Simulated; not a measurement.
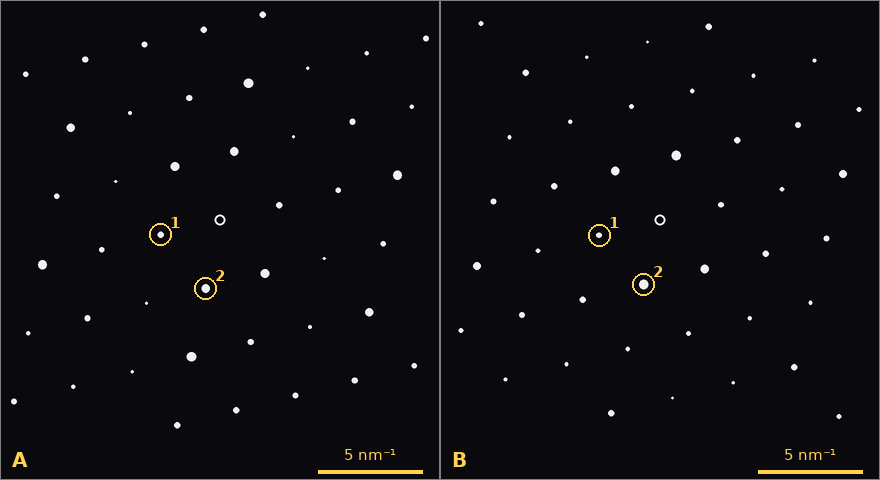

Kinematic electron diffraction patterns (200 kV, B = 0.5 Å², same scale) along [011] of the run's own cell, for the start and the end of one relaxation of Na3F2 with DFT PBE, scalar-relativistic, plane waves, PAW. k mesh 12×12×6. The start is a generated model structure, and the relaxation ends in the nearest stationary point of its symmetry, not necessarily the ground state. Spot 1 is -1 0 0 and spot 2 is 0 -1 1 in both.

Start structure:

```
Na F
1.0
     3.92564    0.00000    0.00000
    -1.96282    3.39970    0.00000
     0.00000    0.00000    6.10766
Na F
3 2
Direct
  0.00000 0.00000 0.00000
  0.33333 0.66667 0.64500
  0.66667 0.33333 0.35500
  0.33333 0.66667 0.24500
  0.66667 0.33333 0.75500
```

**Which pattern belongs to the start structure, and which to the relaxed one?**

A is the start: its cell gives d(1) = 3.400 Å, d(2) = 2.971 Å and an angle of 64.1°. B is the relaxed structure, with d(1) = 3.302 Å (-2.9 %), d(2) = 3.124 Å (+5.2 %) and 61.8°.

**Name reflections whose intensity changes strongly on relaxation.**

0 2 -2 goes from 100 to 3.9 % of the strongest spot; 1 -3 3 goes from 18 to 0.031 % of the strongest spot; 3 -2 2 goes from 58 to 2.3 % of the strongest spot.

**What did the relaxation do to the structure and the energy?**

The volume changed by +49.0 % to 24.29 Å³ an atom; with the mean shift removed, the atoms moved by up to 1.26 Å relative to the cell; the space group stayed P-3m1 (No. 164); the free energy fell by 160 meV an atom. Relaxed cell: a = 3.813 Å, b = 3.813 Å, c = 9.647 Å, α = 90.00°, β = 90.00°, γ = 120.00°.

Cost: the PBE cell relaxation behind this (5 atoms in its input) took 7.4 min of wall time on one thread of Arm Neoverse V2, with a peak memory of 0.51 GiB. Launch command: `dft run input.yaml --threads 1 --pin off --max-ram 2560MiB --backend cpu --events-out ev --progress --plain --runs-dir out`. The host was shared, and the program was a development build.
